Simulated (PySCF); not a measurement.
## Electronic structure of C₆H₁₁NOSi in real space

Input file:

```
{"job": {"kind": "nmr", "xc": "PBE0", "basis": "pcSseg-1"}, "charge": 0, "multiplicity": 1}
C     -2.149984     1.335860    -0.064894
C     -1.287013     0.393915     0.777165
C      0.169163     0.653887     0.528094
C      0.947870    -0.334929     0.097292
C      2.411209    -0.221485    -0.135114
N      2.847371     1.006008    -0.522051
O      3.177956    -1.152722     0.005034
C      0.336576    -1.696900    -0.085427
Si    -1.495164    -1.472012     0.378223
H     -1.936954     2.377761     0.173719
H     -3.205161     1.152138     0.123147
H     -1.958761     1.182504    -1.125016
H     -1.498374     0.610006     1.830083
H      0.540541     1.651063     0.725720
H      3.831407     1.136420    -0.686202
H      2.220038     1.769412    -0.692626
H      0.494809    -2.036010    -1.110350
H      0.870719    -2.407582     0.545918
H     -2.406892    -1.690689    -0.748332
H     -1.914505    -2.245969     1.548644
```

Run with:

```sh
OMP_NUM_THREADS=1 python probes_run.py task.json out
```

Geometry: GFN2-xTB.

Computed with PySCF 2.14.0, PBE0/pcSseg-1, SCF density, gas phase, non-relativistic.

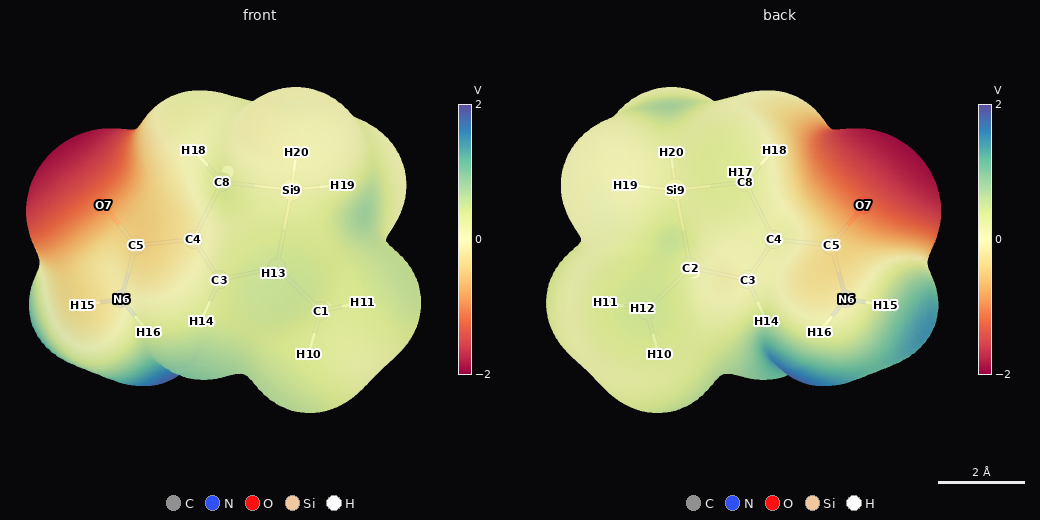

Figure 1. The molecular electrostatic potential painted on the density surface at 0.001 e/bohr³, seen from the front and from behind; red is negative and blue positive.

**Which sites attract a positive test charge, and which a negative one?**

A positive charge is drawn to the negative regions and a negative charge to the positive ones. The most negative region (about −1.9 V, or −44 kcal/mol for a unit charge) lies over O7, the most positive (about +1.8 V, or +42 kcal/mol for a unit charge) over H16. O7 is a likely acceptor of a hydrogen bond.

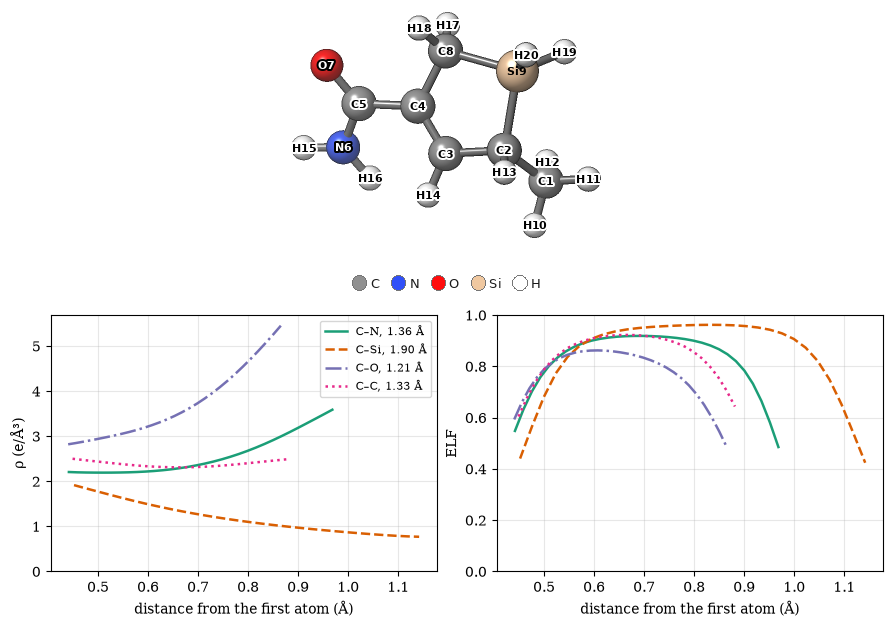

Figure 2. Total electron density and electron localisation function along straight lines between neighbouring atoms. The curves leave out the atomic cores. The structure is drawn too.

**What can be read from the curves?**

C–N (1.36 Å): ρ is about 2.3 e/Å³ halfway; the ELF peaks at about 0.90 between the atoms: localised, covalent bonding.
C–Si (1.90 Å): ρ is about 0.92 e/Å³ halfway; the ELF peaks at about 0.95 between the atoms (a shared electron pair).
C–O (1.21 Å): ρ is about 3.2 e/Å³ halfway; the ELF peaks at about 0.85 between the atoms: a short, multiple covalent bond.
C–C (1.33 Å): ρ is about 2.3 e/Å³ halfway; the ELF peaks at about 0.90 between the atoms (a short, multiple covalent bond).

Time and hardware: the PBE0/pcSseg-1 NMR shielding run behind this (20 atoms in its input) needed 60 s of wall time on one thread of Arm Neoverse V1, with a peak memory of 1 GiB. The host was shared, so the time is rough.
